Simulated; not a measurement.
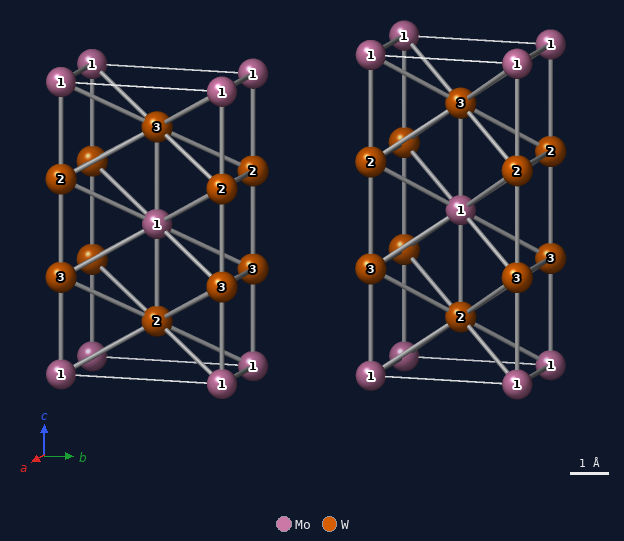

Two geometries of a crystal of MoW₂ (a generated structure, set up in Immm) (coarse preliminary run), drawn at one scale. One is the start of a relaxation, the other its converged end. Style: ball-and-stick. Shown: the conventional cell (2 times the calculation's cell), slightly off an axis. Lengths and directions refer to the drawn axes.

Theory: DFT PBE, scalar-relativistic, plane waves, PAW. Set-up: plane-wave cutoff 420 eV; k-point mesh 8 × 8 × 8; occupations gaussian; smearing width 0.1 eV; no spin polarisation; cell and atoms relaxed; force threshold 0.04 eV/Å; at most 70 steps.

> Which of the two is the end point?

The left one is the relaxed one. The largest moves relative to the cell, 0.009 Å, are those of W2 and W3. W3 goes along −c. Mo stays in place. The volume changes by −6.7 %, with a 2.917 → 2.716 Å (−6.9 %), b 4.125 → 4.531 Å (+9.8 %), c 8.751 → 7.978 Å (−8.8 %). Some distances before and after: Mo1–W2 2.917 → 2.650 Å, W2–W3 2.917 → 2.677 Å, W2–W2 2.917 → 2.716 Å, Mo1–Mo1 2.917 → 2.716 Å. The space group stays Immm (No. 71). The energy falls by 0.480 eV per cell of the calculation in 11 accepted moves (14 points after the start). The largest force component goes from 0.0061 to 0.016 eV/Å. The pressure goes from −16.76 to 0.02 GPa. The line search rejected the trial steps at points 1, 11 of the run. At 1 point the geometry stayed and the basis and grid were re-selected for the new cell (energy shift of 0.3 meV per cell of the calculation at most each time).

The PBE cell relaxation behind this (3 atoms in its input) took 49 s of wall time on 4 threads of Intel Xeon at 2.7 GHz, with a peak memory of 0.48 GiB. Command: `dft run input.yaml --threads 4 --pin off --max-ram 8192MiB --backend cpu --events-out ev --progress --plain --runs-dir out`. The host was shared, and the program was a development build.
